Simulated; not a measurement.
# La on Au(111): change of the work function

How does La on the fcc site change the work function of Au(111) as the layer fills?

Calculated with an electronic-structure code; plane-wave DFT, PBE, built-in PAW.

## Step 1: Set-up

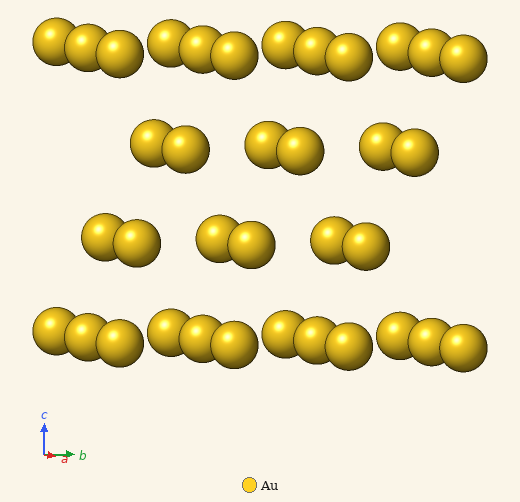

The starting structure, seen from the side, with the c axis up (gold yellow). 2×3×1 cells are drawn. Some periodic images of atoms are drawn too.

The cell holds 4 atoms: 4 Au. Cell: a = 2.885 Å, b = 2.885 Å, c = 25.067 Å, α = 90.0°, β = 90.0°, γ = 60.0°. Vacuum lies along c.

## Step 2: The clean slab

The bare slab comes first, as the zero from which every change is counted. The two lowest layers are held at bulk places and the upper ones relax. The dipole correction removes the false field that a one-sided slab makes across the periodic vacuum, so each face gets a flat vacuum level of its own.

File input.yaml:

```yaml
crystal:
  lattice:
    - [2.8849956672, 0.0, 0.0]
    - [1.4424978336, 2.4984795376, 0.0]
    - [0.0, 0.0, 25.0667672949]
  atoms:
    - { symbol: Au, position: [0.0, 0.0, 0.3590411118] }
    - { symbol: Au, position: [0.3333333333, 0.3333333333, 0.4530137039] }
    - { symbol: Au, position: [0.6666666667, 0.6666666667, 0.5469862961] }
    - { symbol: Au, position: [0.0, 0.0, 0.6409588882] }
kpoints:
  mp_grid: { grid: [12, 12, 1] }
hamiltonian:
  xc: pbe
scf:
  occupations: { method: fermi_dirac, width: 0.1 }
  convergence: { dr2_threshold: 1.0e-08 }
efield:
  axis: 3
  dipole_correction: true
  ramp_position: 0.97
  ramp_width: 0.06
relax:
  f_tol: 0.02
  max_steps: 60
  constraints: [{ sites: [0, 1] }]
output:
  write_potential: true
  write_density: true
  volumetric_format: npy
```

The run is started by

```bash
> dft run input.yaml --threads 4 --pin off --max-ram 16384MiB --backend cpu --events-out ev --progress --plain --runs-dir out
```

Numbers of over 12 decimals in the logs are rounded to 6 here.

Log:

```text
Engine: dft, aarch64-unknown-linux-gnu
Pseudopotentials: kind: paw
Pseudopotential: Au, paw, valence charge 19, recommended cutoff 420 eV (normal), Au.paw
Functional definition: PBE
  parameter kappa = 0.804
  parameter beta = 0.066725
  exchange = pbe_x(kappa = kappa, mu = beta*pi^2/3)
  correlation = pbe_c(beta = beta)
Crystal: 4 atoms, lattice volume = 180.684 Å³
Basis set: ecut = 420 eV, 3551 PW (Γ), exchange–correlation on 40×40×360 points (8 copies of the dense FFT grid, shifted against one another)
Bands: 46, of which v1, the nominal top of the filled ones, is band 38 counted from 1 (37 counted from 0)
Symmetry: 6 space group operations
k-points: 19 of 144 (time reversal used)
Non-local potential: Au, projectors of the file, l = 0: 3, l = 1: 2, l = 2: 2, l = 3: 1
PAW form: soft (Blöchl's): semilocal exchange-correlation on the pseudo side does not see the compensation charge
PAW one-centre angular grid: Au, 590 points (default); XC on 64 Gauss nodes
Initial density: superposition of atomic densities (neutral atoms: chi_scale 0, normalization atom), corrected by the library's trained network
Initial wavefunctions: pseudopotential atomic-orbital guess
Functional: x = pbe(κ = 0.804, μ = 0.219515), c = pbe(β = 0.066725)
SCF iter   1: F=—  HF=-52596.643584 eV  |F-HF|=—  |Δ(HF+E_count)|=         —  Δρ=2.65e-3  dr2=1.90e-1  ethr=1.77e-3  p=0.000 e·Å  D=2.37e-14 V/Å  ΔV_dip=-0.00 eV  dr2_dipole=3.35e-8  V_vac-E_F(+/−)=4.66/4.66 eV  ⟨swp⟩=8.5  Hψ=3805  notcnv=0  defer=13
efield: sawtooth ramp at fractional position 0.9700 (set: `efield.ramp_position`, or a place that a band, a saddle search or an elastic batch's reference lends), width 0.0600; the density the first Hamiltonian is built on has a dipole p = 0.000 e·Å; the dipole correction subtracts the counter field D = 2.37e-14 V/Å, which shifts the + side's vacuum level by -0.00 eV against the − side's; the planar-averaged density in the ramp window peaks in size at 8.1e-6 e/Å³
preconditioner: auto → LDOS  [metal: Δε(μ)=0.172 eV  Ē_g=9.110 eV  σ=0.100 eV  W_gap=0.38  n_scr=18 (ndim 8)  ℏωp=18.3 eV  f_vac=0.579  D(μ)=1.84/eV (n_scr^D=10)  β→1.0]
SCF iter   2: F=—  HF=-52596.644385 eV  |F-HF|=—  |Δ(HF+E_count)|=   8.01e-4  Δρ=2.54e-3  dr2=2.99e-2  ethr=2.50e-4  p=-0.000 e·Å  D=-4.26e-5 V/Å  ΔV_dip=0.00 eV  dr2_dipole=1.06e-8  V_vac-E_F(+/−)=5.15/5.15 eV  ⟨swp⟩=2.2  Hψ=1469  notcnv=0  defer=30
SCF iter   3: F=—  HF=-52596.638968 eV  |F-HF|=—  |Δ(HF+E_count)|=   5.42e-3  Δρ=5.04e-4  dr2=1.80e-3  ethr=3.94e-5  p=-0.000 e·Å  D=-1.46e-5 V/Å  ΔV_dip=0.00 eV  dr2_dipole=1.40e-8  V_vac-E_F(+/−)=5.06/5.05 eV  ⟨swp⟩=2.0  Hψ=1309  notcnv=0  defer=30
SCF iter   4: F=—  HF=-52596.638909 eV  |F-HF|=—  |Δ(HF+E_count)|=   5.84e-5  Δρ=2.39e-4  dr2=4.64e-4  ethr=2.37e-6  p=-0.000 e·Å  D=-5.95e-6 V/Å  ΔV_dip=0.00 eV  dr2_dipole=7.80e-11  V_vac-E_F(+/−)=5.08/5.08 eV  ⟨swp⟩=2.3  Hψ=1444  notcnv=0  defer=30
SCF iter   5: F=—  HF=-52596.638839 eV  |F-HF|=—  |Δ(HF+E_count)|=   7.03e-5  Δρ=6.27e-5  dr2=1.28e-5  ethr=6.10e-7  p=-0.000 e·Å  D=-2.82e-6 V/Å  ΔV_dip=0.00 eV  dr2_dipole=2.92e-11  V_vac-E_F(+/−)=5.09/5.09 eV  ⟨swp⟩=2.1  Hψ=1264  notcnv=0  defer=30
SCF iter   6: F=—  HF=-52596.638844 eV  |F-HF|=—  |Δ(HF+E_count)|=   5.10e-6  Δρ=1.93e-5  dr2=5.64e-7  ethr=1.69e-8  p=-0.000 e·Å  D=-1.44e-6 V/Å  ΔV_dip=0.00 eV  dr2_dipole=5.84e-11  V_vac-E_F(+/−)=5.09/5.09 eV  ⟨swp⟩=3.1  Hψ=1625  notcnv=0  defer=30
SCF iter   7: F=—  HF=-52596.638889 eV  |F-HF|=—  |Δ(HF+E_count)|=   4.47e-5  Δρ=6.30e-6  dr2=5.34e-8  ethr=7.43e-10  p=-0.000 e·Å  D=-6.30e-7 V/Å  ΔV_dip=0.00 eV  dr2_dipole=1.48e-11  V_vac-E_F(+/−)=5.09/5.09 eV  ⟨swp⟩=2.1  Hψ=1289  notcnv=0  defer=30
SCF iter   8: F=-52596.638889 eV  HF=-52596.638889 eV  |F-HF|=8.84e-9  |Δ(HF+E_count)|=   2.57e-7  Δρ=1.33e-6  dr2=2.77e-9  ethr=1.32e-11  p=-0.000 e·Å  D=-8.92e-8 V/Å  ΔV_dip=0.00 eV  dr2_dipole=6.00e-13  V_vac-E_F(+/−)=5.09/5.09 eV  ⟨swp⟩=10.5  Hψ=6252  notcnv=0
SCF 1 converged in 8 iterations: F = -52596.638889 eV  dr2 = 2.77e-9
  greatest PAW one-centre occupation: 1.000 electrons in one spin orbital (limit 2), on the Au atom at site 0 (counted from 0), in its partial waves of l = 0
relax step   1: F+E_penalty+E_count = -52596.63888925 eV  Δ(F+E_penalty+E_count) = +0.000e0 eV  max|allowed force component| = 4.529e-1 eV/Å  Δτ_max = 0.0000 Å  (8 SCF iters, accepted)
Initial density: handed on by an earlier stage of this run
Initial wavefunctions: those handed on with the density
iter 1 solved again at ethr=6.60e-5 eV; its pass at ethr=3.10e-3 eV (dr2=5.02e-2 eV) is discarded
SCF iter   1: F=—  HF=-52596.690389 eV  |F-HF|=—  |Δ(HF+E_count)|=         —  Δρ=5.26e-3  dr2=5.37e-2  ethr=6.60e-5  p=0.000 e·Å  D=2.11e-6 V/Å  ΔV_dip=-0.00 eV  dr2_dipole=6.16e-4  V_vac-E_F(+/−)=5.11/5.11 eV  ⟨swp⟩=2.0  Hψ=3735  notcnv=0  defer=19
efield: sawtooth ramp at fractional position 0.9700 (set: `efield.ramp_position`, or a place that a band, a saddle search or an elastic batch's reference lends), width 0.0600; the density the first Hamiltonian is built on has a dipole p = 0.000 e·Å; the dipole correction subtracts the counter field D = 2.11e-6 V/Å, which shifts the + side's vacuum level by -0.00 eV against the − side's; the planar-averaged density in the ramp window peaks in size at 1.2e-5 e/Å³
preconditioner: auto → LDOS  [metal: Δε(μ)=0.042 eV  Ē_g=9.104 eV  σ=0.100 eV  W_gap=0.10  n_scr=18 (ndim 8)  ℏωp=18.3 eV  f_vac=0.572  D(μ)=2.06/eV (n_scr^D=10)  β→1.0]
SCF iter   2: F=—  HF=-52596.694778 eV  |F-HF|=—  |Δ(HF+E_count)|=   4.39e-3  Δρ=3.93e-3  dr2=9.20e-2  ethr=6.60e-5  p=0.004 e·Å  D=3.99e-3 V/Å  ΔV_dip=-0.10 eV  dr2_dipole=1.25e-2  V_vac-E_F(+/−)=4.99/5.09 eV  ⟨swp⟩=2.4  Hψ=1486  notcnv=0  defer=19
SCF iter   3: F=—  HF=-52596.676926 eV  |F-HF|=—  |Δ(HF+E_count)|=   1.79e-2  Δρ=6.43e-4  dr2=3.08e-3  ethr=6.60e-5  p=-0.002 e·Å  D=-1.74e-3 V/Å  ΔV_dip=0.04 eV  dr2_dipole=9.43e-4  V_vac-E_F(+/−)=5.14/5.10 eV  ⟨swp⟩=2.1  Hψ=1442  notcnv=0  defer=19
SCF iter   4: F=—  HF=-52596.676902 eV  |F-HF|=—  |Δ(HF+E_count)|=   2.43e-5  Δρ=3.74e-4  dr2=7.20e-4  ethr=4.05e-6  p=-0.002 e·Å  D=-2.42e-3 V/Å  ΔV_dip=0.06 eV  dr2_dipole=5.96e-5  V_vac-E_F(+/−)=5.15/5.09 eV  ⟨swp⟩=2.1  Hψ=1311  notcnv=0  defer=22
SCF iter   5: F=—  HF=-52596.676753 eV  |F-HF|=—  |Δ(HF+E_count)|=   1.49e-4  Δρ=7.00e-5  dr2=3.56e-5  ethr=9.47e-7  p=-0.003 e·Å  D=-3.00e-3 V/Å  ΔV_dip=0.08 eV  dr2_dipole=5.36e-6  V_vac-E_F(+/−)=5.17/5.09 eV  ⟨swp⟩=2.1  Hψ=1300  notcnv=0  defer=22
[...]
efield: sawtooth ramp at fractional position 0.9700 (set: `efield.ramp_position`, or a place that a band, a saddle search or an elastic batch's reference lends), width 0.0600; the density the first Hamiltonian is built on has a dipole p = -0.003 e·Å; the dipole correction subtracts the counter field D = -2.99e-3 V/Å, which shifts the + side's vacuum level by +0.08 eV against the − side's; the planar-averaged density in the ramp window peaks in size at 1.1e-5 e/Å³
preconditioner: auto → LDOS  [metal: Δε(μ)=0.030 eV  Ē_g=9.090 eV  σ=0.100 eV  W_gap=0.07  n_scr=18 (ndim 8)  ℏωp=18.3 eV  f_vac=0.571  D(μ)=2.08/eV (n_scr^D=10)  β→1.0]
SCF iter   2: F=—  HF=-52596.680183 eV  |F-HF|=—  |Δ(HF+E_count)|=   3.19e-5  Δρ=1.03e-3  dr2=4.91e-3  ethr=7.51e-6  p=-0.001 e·Å  D=-1.07e-3 V/Å  ΔV_dip=0.03 eV  dr2_dipole=1.07e-3  V_vac-E_F(+/−)=5.12/5.09 eV  ⟨swp⟩=2.3  Hψ=1669  notcnv=0  defer=32
SCF iter   3: F=—  HF=-52596.679185 eV  |F-HF|=—  |Δ(HF+E_count)|=   9.98e-4  Δρ=1.75e-4  dr2=8.20e-5  ethr=6.46e-6  p=-0.003 e·Å  D=-2.60e-3 V/Å  ΔV_dip=0.07 eV  dr2_dipole=9.63e-6  V_vac-E_F(+/−)=5.16/5.09 eV  ⟨swp⟩=2.0  Hψ=1319  notcnv=0  defer=32
SCF iter   4: F=—  HF=-52596.679167 eV  |F-HF|=—  |Δ(HF+E_count)|=   1.78e-5  Δρ=6.40e-5  dr2=1.93e-5  ethr=1.08e-7  p=-0.003 e·Å  D=-2.59e-3 V/Å  ΔV_dip=0.06 eV  dr2_dipole=7.14e-6  V_vac-E_F(+/−)=5.15/5.09 eV  ⟨swp⟩=3.1  Hψ=1610  notcnv=0  defer=32
SCF iter   5: F=—  HF=-52596.679194 eV  |F-HF|=—  |Δ(HF+E_count)|=   2.68e-5  Δρ=3.22e-5  dr2=5.78e-6  ethr=2.54e-8  p=-0.003 e·Å  D=-2.71e-3 V/Å  ΔV_dip=0.07 eV  dr2_dipole=1.92e-6  V_vac-E_F(+/−)=5.16/5.09 eV  ⟨swp⟩=2.3  Hψ=1097  notcnv=0  defer=32
SCF iter   6: F=—  HF=-52596.679242 eV  |F-HF|=—  |Δ(HF+E_count)|=   4.82e-5  Δρ=7.79e-6  dr2=3.31e-7  ethr=7.61e-9  p=-0.003 e·Å  D=-2.76e-3 V/Å  ΔV_dip=0.07 eV  dr2_dipole=1.31e-7  V_vac-E_F(+/−)=5.16/5.09 eV  ⟨swp⟩=2.6  Hψ=1366  notcnv=0  defer=32
SCF iter   7: F=-52596.679242 eV  HF=-52596.679242 eV  |F-HF|=2.74e-8  |Δ(HF+E_count)|=   1.23e-9  Δρ=2.02e-6  dr2=8.87e-9  ethr=1.32e-11  p=-0.003 e·Å  D=-2.78e-3 V/Å  ΔV_dip=0.07 eV  dr2_dipole=7.36e-10  V_vac-E_F(+/−)=5.16/5.09 eV  ⟨swp⟩=8.9  Hψ=6680  notcnv=0
SCF 3 converged in 7 iterations: F = -52596.679242 eV  dr2 = 8.87e-9
relax step   3: F+E_penalty+E_count = -52596.67924179 eV  Δ(F+E_penalty+E_count) = -2.442e-3 eV  max|allowed force component| = 3.338e-2 eV/Å  Δτ_max = 0.0445 Å  (7 SCF iters, accepted)
SCF iter   1: F=—  HF=-52596.679325 eV  |F-HF|=—  |Δ(HF+E_count)|=         —  Δρ=2.15e-4  dr2=1.30e-4  ethr=1.62e-6  p=-0.003 e·Å  D=-2.78e-3 V/Å  ΔV_dip=0.07 eV  dr2_dipole=2.24e-5  V_vac-E_F(+/−)=5.16/5.09 eV  ⟨swp⟩=3.0  Hψ=1833  notcnv=0  defer=33
efield: sawtooth ramp at fractional position 0.9700 (set: `efield.ramp_position`, or a place that a band, a saddle search or an elastic batch's reference lends), width 0.0600; the density the first Hamiltonian is built on has a dipole p = -0.003 e·Å; the dipole correction subtracts the counter field D = -2.78e-3 V/Å, which shifts the + side's vacuum level by +0.07 eV against the − side's; the planar-averaged density in the ramp window peaks in size at 1.2e-5 e/Å³
preconditioner: auto → LDOS  [metal: Δε(μ)=0.025 eV  Ē_g=9.092 eV  σ=0.100 eV  W_gap=0.06  n_scr=18 (ndim 8)  ℏωp=18.3 eV  f_vac=0.571  D(μ)=2.08/eV (n_scr^D=10)  β→1.0]
SCF iter   2: F=—  HF=-52596.679299 eV  |F-HF|=—  |Δ(HF+E_count)|=   2.61e-5  Δρ=1.39e-4  dr2=8.08e-5  ethr=1.71e-7  p=-0.003 e·Å  D=-3.01e-3 V/Å  ΔV_dip=0.08 eV  dr2_dipole=1.09e-5  V_vac-E_F(+/−)=5.17/5.09 eV  ⟨swp⟩=2.6  Hψ=1757  notcnv=0  defer=33
SCF iter   3: F=—  HF=-52596.679293 eV  |F-HF|=—  |Δ(HF+E_count)|=   5.89e-6  Δρ=2.59e-5  dr2=1.41e-6  ethr=1.06e-7  p=-0.003 e·Å  D=-2.83e-3 V/Å  ΔV_dip=0.07 eV  dr2_dipole=1.27e-7  V_vac-E_F(+/−)=5.16/5.09 eV  ⟨swp⟩=2.0  Hψ=1266  notcnv=0  defer=33
SCF iter   4: F=—  HF=-52596.679345 eV  |F-HF|=—  |Δ(HF+E_count)|=   5.24e-5  Δρ=7.47e-6  dr2=1.30e-7  ethr=1.86e-9  p=-0.003 e·Å  D=-2.85e-3 V/Å  ΔV_dip=0.07 eV  dr2_dipole=3.26e-9  V_vac-E_F(+/−)=5.16/5.09 eV  ⟨swp⟩=2.8  Hψ=1607  notcnv=0  defer=33
SCF iter   5: F=-52596.679345 eV  HF=-52596.679345 eV  |F-HF|=1.63e-8  |Δ(HF+E_count)|=   1.80e-9  Δρ=1.58e-6  dr2=5.83e-9  ethr=1.32e-11  p=-0.003 e·Å  D=-2.84e-3 V/Å  ΔV_dip=0.07 eV  dr2_dipole=1.44e-10  V_vac-E_F(+/−)=5.16/5.09 eV  ⟨swp⟩=8.5  Hψ=6508  notcnv=0
SCF 4 converged in 5 iterations: F = -52596.679345 eV  dr2 = 5.83e-9
relax step   4: F+E_penalty+E_count = -52596.67934504 eV  Δ(F+E_penalty+E_count) = -1.032e-4 eV  max|allowed force component| = 3.321e-4 eV/Å  Δτ_max = 0.0072 Å  (5 SCF iters, accepted)
NSCF: frozen V_eff on 19 k-points
the band table was solved once a step of the walk had ended and its energy, with any forces and stress, was formed, with the checks that follow a solve (4848 applications of the Hamiltonian). They found nothing against the state; the energy, forces and stress were not computed again (output.eigenvalues in the input reference)
WARN: The input density's exchange-correlation potential varies sharply where the density is thin. Do not read a vacuum level from v_tot or v_xc, or from such a field of the output density. On a cell that repeats whose density bears no net charge and no dipole along the vacuum's axis use v_es (v_loc + v_h of the components); under efield.dipole_correction with no amplitude use v_es + v_field, which holds any external [...]
SCF converged after 5 iterations
Free energy (F): -52596.679345 eV
Harris-Foulkes:  -52596.679345 eV  (|F-HF|=1.63e-8)
Internal energy: -52596.616976 eV  (E = F + TS)
E sigma→0 (E₀):  -52596.648161 eV
Entropy (-TS):   -0.062369 eV (-15.592 meV/atom)
Fermi energy:    4.576791 eV
Dipole field:    D = -0.002861 V/Å  (p = -0.002856 e·Å, saw-weighted, corrected)
Work function:   Φ+ = 5.1611 eV   Φ− = 5.0894 eV
Levels:          The Fermi level and band energies are counted from a zero that moves with the ramp; work functions are not
--- Per-component energies (eV) ---
  E_band       = -2028.269013
  E_kinetic    = 2417.174752
  E_local      = -123812.545826  (includes V_loc(G=0)·N_el)
  E_nonlocal   = 297.482365
  E_hartree    = 60807.441548
  E_xc         = -909.996381
  E_vxc        = -1098.008811  (∫ρ·V_xc dr)
  E_paw        = -38827.364877  (= ΣΔE_a)
  E_vpaw       = -1447.265217  (= ΣTr[D̂ρ^β])
  E_aug_tail   = 0.005791  (compensation charges beyond the density's cutoff)
  E_efield     = 0.000004  (sawtooth field / dipole correction)
  E_vefield    = 0.016680  (∫n·V_field dr)
  E_ewald      = 47431.185648
  E_smearing   = -0.062369  (= −TS)
  E_closure    = 0.000000  (closes the sum)
  Σ components = -52596.679345   (vs F -52596.679345, Δ=0.00e0)
--- Forces (eV/Å), atoms counted from 1 ---
  atom   1  Au    -0.00000000     0.00000000    -0.46100368
  atom   2  Au     0.00000000    -0.00000000     0.46099689
  atom   3  Au     0.00000000    -0.00000000    -0.00028474
  atom   4  Au     0.00000000    -0.00000000     0.00033215
  max |Σ_I F_I| component: 4.06e-5 eV/Å
--- Band table (eV; the first three rows and the last of 19) ---
  k-point 0: bands = [... 34 lower, 1.7691, 2.2535, 2.2535, 2.5120, 2.5120, 3.2454, 4.5875, 8.8871, ... 4 higher]
  k-point 1: bands = [... 34 lower, 1.7913, 1.9875, 2.2470, 2.3346, 2.5176, 3.6533, 5.1813, 8.9999, ... 4 higher]
  k-point 2: bands = [... 34 lower, 1.7371, 1.7451, 2.2250, 2.5297, 2.6213, 4.3338, 6.3960, 9.3547, ... 4 higher]
  k-point 18: bands = [... 34 lower, 2.3516, 2.3787, 7.4935, 7.5162, 7.5524, 8.1112, 9.4211, 9.4522, ... 4 higher]
--- Relaxed structure (4 steps of the walk, 4 accepted, 0 SCFs on fresh bases) ---
  F+E_penalty+E_count = -52596.67934504 eV   max|allowed force component| = 3.321e-4 eV/Å
  atoms:
    - { symbol: Au, position: [0.0, 0.0, 0.359041] }
    - { symbol: Au, position: [0.333333, 0.333333, 0.453014] }
    - { symbol: Au, position: [0.666667, 0.666667, 0.550234] }
    - { symbol: Au, position: [1.4451660324752276e-17, 0, 0.649948] }
```

The job ended after 14 s (4 threads of Arm Neoverse V1, shared host; peak memory 0.51 GiB).

The steps of the relaxation:

| step | energy less that of the first step (eV) | largest force component (eV/Å) |
| --- | --- | --- |
| 1 | 0.0000 | 0.4529 |
| 2 | -0.0379 | 0.1601 |
| 3 | -0.0404 | 0.0334 |
| 4 | -0.0405 | 0.0003 |

The run keeps the 6 symmetry operations that it works with, so distortions that break them were not tested.

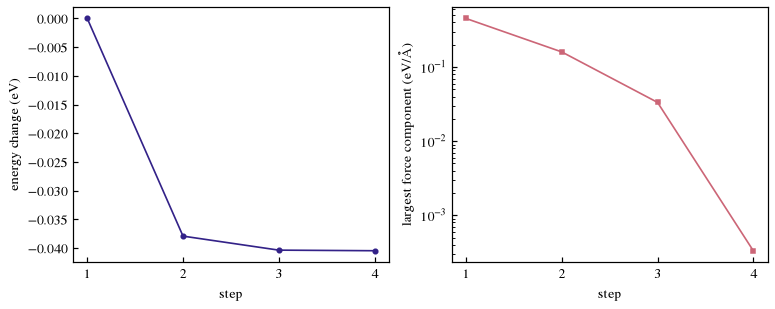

Energy and largest force along the relaxation.

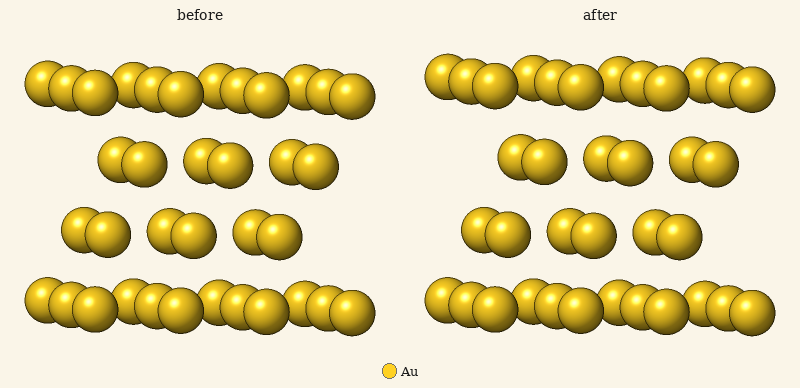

Before and after, at one scale.

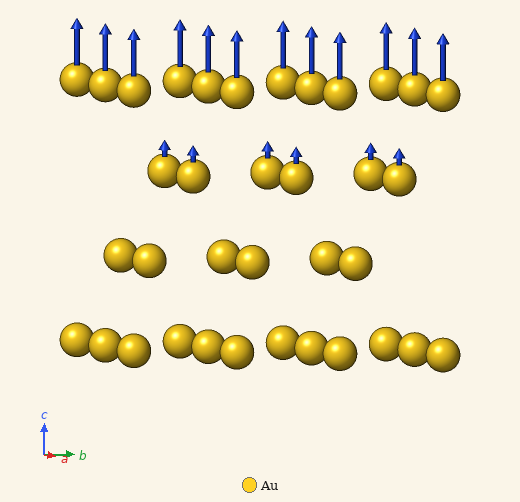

Displacements in the relaxation, exaggerated; the longest in the cell stands for 0.23 Å. 2×3×1 cells are drawn. Some periodic images of atoms are drawn too.

The atoms that moved most (Å):

| atom | dx | dy | dz | length |
| --- | --- | --- | --- | --- |
| Au4 | 0.000 | 0.000 | 0.225 | 0.225 |
| Au3 | 0.000 | 0.000 | 0.081 | 0.081 |

Numbers from this step:

```
energy at zero smearing        : -52596.6482 eV
work function, upper face      : 5.161 eV
work function, lower face      : 5.089 eV
dipole along the normal        : -0.002856 e·Å
step between the vacuum levels : 0.07171 eV
```

Running mean over 2.356 Å of the planar mean; the ramp of the sawtooth is left out. The electron's electrostatic potential energy less the Fermi level by z:

| z (Å) | electron's electrostatic potential energy less the Fermi level (eV) |
| --- | --- |
| 4 | 5.09 |
| 5 | 5.09 |
| 6 | 5.03 |
| 7 | 4.02 |
| 8 | -3.47 |
| 9 | -8.30 |
| 10 | -8.66 |
| 11 | -8.73 |
| 12 | -8.28 |
| 13 | -8.13 |
| 14 | -8.47 |
| 15 | -7.31 |
| 16 | -8.13 |
| 17 | -5.77 |
| 18 | 2.69 |
| 19 | 5.02 |
| 20 | 5.15 |
| 21 | 5.16 |
| 22 | 5.16 |

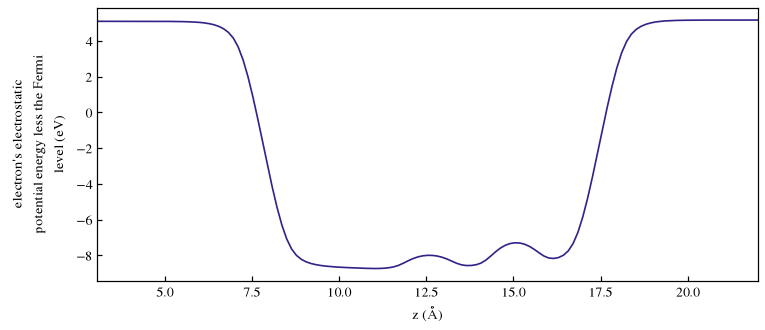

Electron's electrostatic potential energy less the Fermi level, plotted against z.

The relaxation took 4 steps and lowered the energy by 0.040 eV; the largest force on the free atoms ends at 3.3e-4 eV/Å.

The work function of the upper face is 5.16 eV.

[end of part 1 of 4]

[Logs are printed without paths, hosts, clocks, repeated set-up lines and the standing remarks that a program may print on its own settings, such as how far it seeks lower states.]

[Hosts, paths, dates, database ids (printed as entryN), source tags and the programs' standing remarks are cut or masked in the printed files.]

[Maps of the electrostatic potential energy from the program leave out the sawtooth potential of an applied field or a dipole correction, so their vacuum need not be flat; planar profiles and work functions include it.]
